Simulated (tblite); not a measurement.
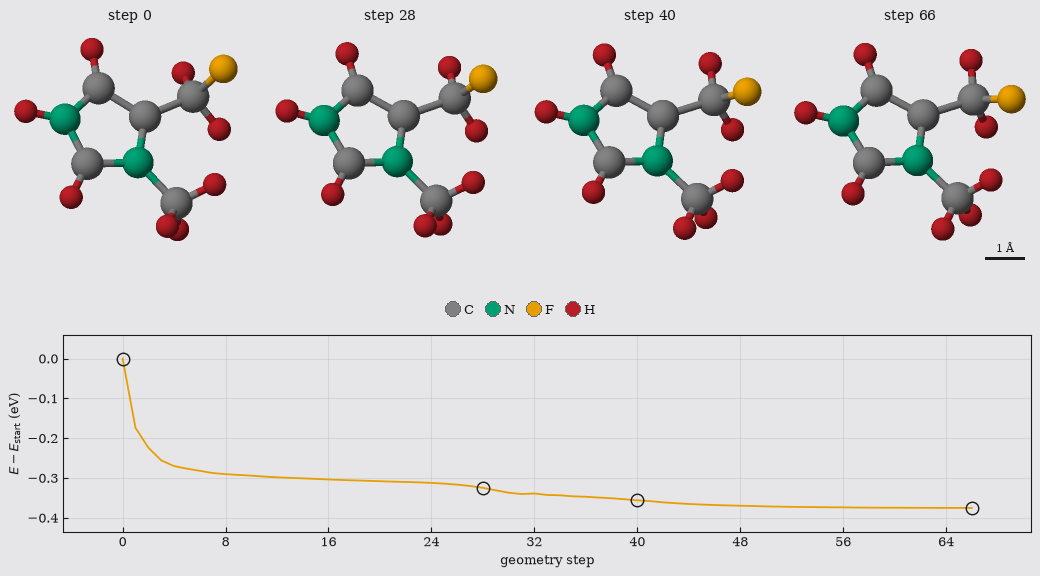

Frames of a relaxation of C5H8FN2 (charge +1), marked on the history of the run. Style: ball-and-stick. Shown at a tilt.

Level of theory: GFN2-xTB geometry optimisation, gas phase (tblite 0.8.0). 

> What happens along the run?

Over 66 geometry steps the energy falls by 0.375 eV. The atom that moves furthest after the best rigid fit is the F atom (0.81 Å). By element the largest moves are F 0.81 Å, H 0.63 Å, C 0.14 Å, N 0.06 Å. Near-neighbour distances that change, for instance: C–C 1.405 → 1.367 Å, C–N 1.363 → 1.326 Å, C–H 1.132 → 1.097 Å, H–N 1.045 → 1.012 Å. Bond angles that change, for instance: C–C–C 122.5° → 130.4°, N–C–H 128.4° → 123.0°, N–C–C 127.6° → 122.8°. Among other motions, torsion angles change about C–C by about 35°, C–N by about 25°. From step 0 to 28: the F atom moves most (0.27 Å), energy −0.325 eV. From step 28 to 40: the F atom moves most (0.35 Å), energy −0.031 eV. From step 40 to 66: F and H atoms move most (0.25 Å), energy −0.019 eV.

| step | E − E(0), eV |
| --- | --- |
| 0 | 0.0000 |
| 1 | -0.1739 |
| 2 | -0.2235 |
| 3 | -0.2556 |
| 4 | -0.2699 |
| 5 | -0.2764 |
| 6 | -0.2818 |
| 7 | -0.2873 |
| 8 | -0.2902 |
| 9 | -0.2921 |
| 10 | -0.2940 |
| 13 | -0.2995 |
| 16 | -0.3036 |
| 19 | -0.3068 |
| 22 | -0.3098 |
| 25 | -0.3140 |
| 28 | -0.3245 |
| 31 | -0.3401 |
| 34 | -0.3433 |
| 37 | -0.3489 |
| 39 | -0.3532 |
| 42 | -0.3610 |
| 45 | -0.3665 |
| 48 | -0.3695 |
| 51 | -0.3718 |
| 54 | -0.3730 |
| 57 | -0.3740 |
| 60 | -0.3746 |
| 63 | -0.3749 |
| 66 | -0.3751 |

Run time: the GFN2-xTB geometry optimisation behind this (16 atoms in its input) took 0.31 s of wall time on one thread of Arm Neoverse V2, with a peak memory of 0.18 GiB. The host was shared with other jobs, which can slow a run.
